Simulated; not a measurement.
## Electronic structure of CmSe (slab) in real space

The calculation's input:

```
crystal:
  lattice:
    - [4.6681257479, 0.0, 0.0]
    - [-2.334062874, 4.0427154858, 0.0]
    - [0.0, 0.0, 23.5758946032]
  atoms:
    - { symbol: Cm, position: [0.3333333333, 0.6666666667, 0.3233342979], spin: 7.74 }
    - { symbol: Se, position: [0.6666666667, 0.3333333333, 0.3565522706] }
    - { symbol: Cm, position: [0.6666666667, 0.3333333333, 0.4776358388], spin: 7.69 }
    - { symbol: Se, position: [0.0, 0.0, 0.5202566967] }
    - { symbol: Cm, position: [0.0, 0.0, 0.6415395736], spin: 7.6 }
    - { symbol: Se, position: [0.3333333333, 0.6666666667, 0.6806813224] }
basis:
  ecutwfc: 420
kpoints:
  mp_grid: { grid: [6, 6, 1] }
  band_path:
    path:
      - [0.5, 0, 0]
      - [0, 0, 0]
      - [0.3333333333333, 0.3333333333333, 0]
      - [0.5, 0, 0]
    npoints: 12
hamiltonian:
  xc: pbe
  hubbard: { sites: [{ species: Cm, l: f, u_eff: 4.0 }] }
scf:
  occupations: { method: gaussian, width: 0.1 }
  lower_state_search: "off"
  n_extra_bands: 33
output:
  forces: true
  eigenvalues: true
  hubbard: { sites: [{ species: Cm, l: f }] }
  populations: true
  fatbands: true
  write_density: true
  write_potential: true
  elf: true
  volumetric_format: npy
magnetization:
  spin_polarized: true
efield:
  axis: 3
  dipole_correction: true
  ramp_width: 0.04
checkpoint:
  read: start.run
  write: ck
  compress: false
  write_wavefunctions: false
  write_every: 100000
```

Command:

```sh
dft run input.yaml --threads 4 --pin off --max-ram 10240MiB --backend cpu --events-out ev --progress --plain --runs-dir out
```

Built by placing these elements on a known structure type; the SCF solution may not be the lowest one; Hubbard U of 4 eV on Cm f only; spin-polarised.

These are results of an electronic-structure code, DFT PBE+U, scalar-relativistic, plane waves, PAW, not measurements.

Core electrons are frozen (PAW), and the valence fields are smoothed inside the atomic spheres.

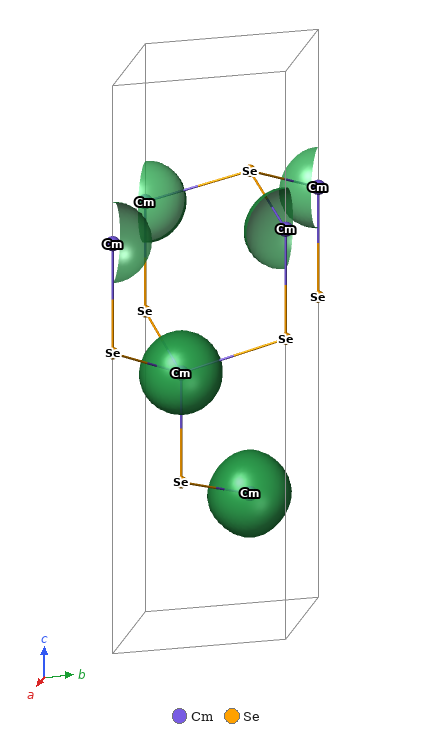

Figure 1. Isosurface of the magnetisation density (up minus down) at +0.2 e/Å³ (green), seen slightly off an axis. Sticks mark near contacts.

Describe the spin distribution.

The largest spin moments sit on Cm: +7.0 μB (×3) in one cell of 6 atoms, with smaller moments on Se (up to −0.07 μB): parallel moments (a ferromagnetic arrangement) in this solution. The cell of the calculation (6 atoms) carries 23.6 μB of net spin moment.

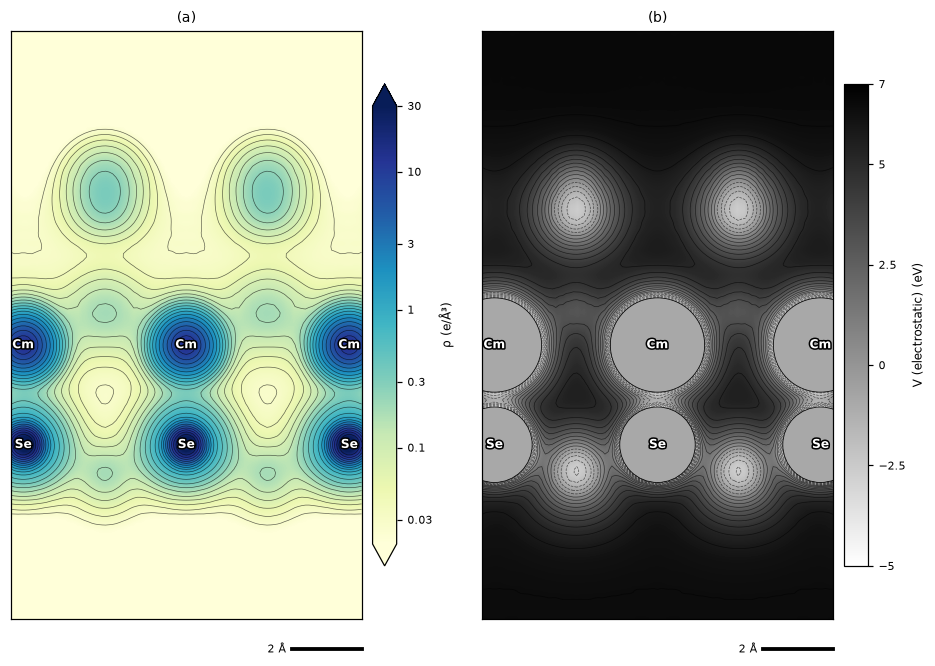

Figure 2. (a) valence charge density (pseudo); (b) electrostatic potential energy of an electron on the (11̄0) plane of the calculation cell, a cut from vacuum to vacuum. Grey discs cover the atomic cores in the potential map.

What do the fields say about this system?

- The plane passes through Se and Cm nuclei.
- Cm–Se (2.85 Å): the density is about 0.33 e/Å³ at the midpoint.
- The density dies away to nearly zero in the vacuum.
- Outside the cores the potential energy rises away from the atoms and is highest in the vacuum; its zero is arbitrary.

Cost: the run behind this (6 atoms in its input, 3 SCF iterations) took 2 min on 4 threads of Arm Neoverse V1, with a peak memory of 2.6 GiB. The host was shared with other jobs. The program was a development build.
